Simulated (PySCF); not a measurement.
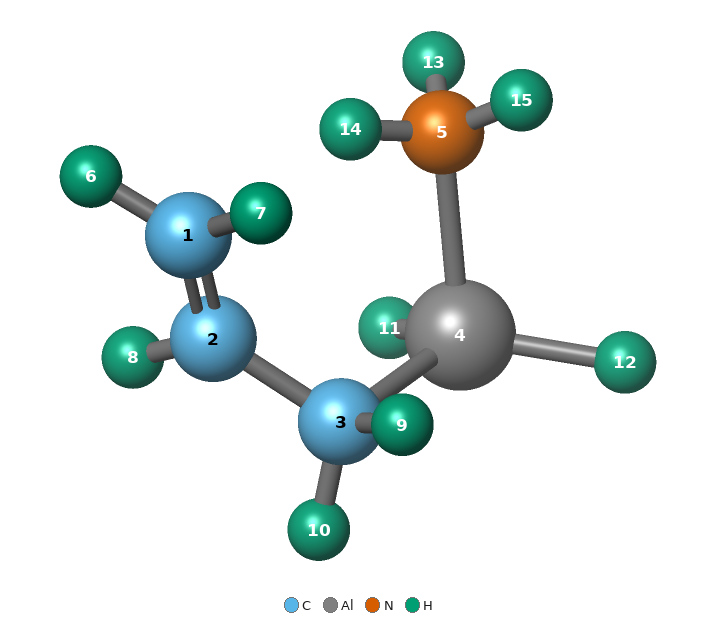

Atoms carry their numbers in the input. The geometry was computed by an optimisation with PBE0-D3(BJ)/def2-SVP. No frequency run is at hand to confirm it as a minimum.

Estimate the angles C1–C2–H8, C2–C1–H6, C2–C1–H7, C2–C3–Al4, C2–C3–H9, C2–C3–H10, C3–C2–H8, Al4–C3–H9, Al4–N5–H13, Al4–N5–H14, Al4–N5–H15, N5–Al4–H12.

```tsv
angle	degrees
C1–C2–H8	116.9
C2–C1–H6	121.4
C2–C1–H7	121.4
C2–C3–Al4	108.3
C2–C3–H9	112.3
C2–C3–H10	111.9
C3–C2–H8	115.6
Al4–C3–H9	108.5
Al4–N5–H13	113.9
Al4–N5–H14	105.0
Al4–N5–H15	113.7
N5–Al4–H12	102.6
```

Timing: the PBE0-D3(BJ)/def2-SVP geometry optimisation behind this (15 atoms in its input) took 91 s (wall time) on one thread of Arm Neoverse V1, with a peak memory of 0.53 GiB. The host was shared with other jobs.
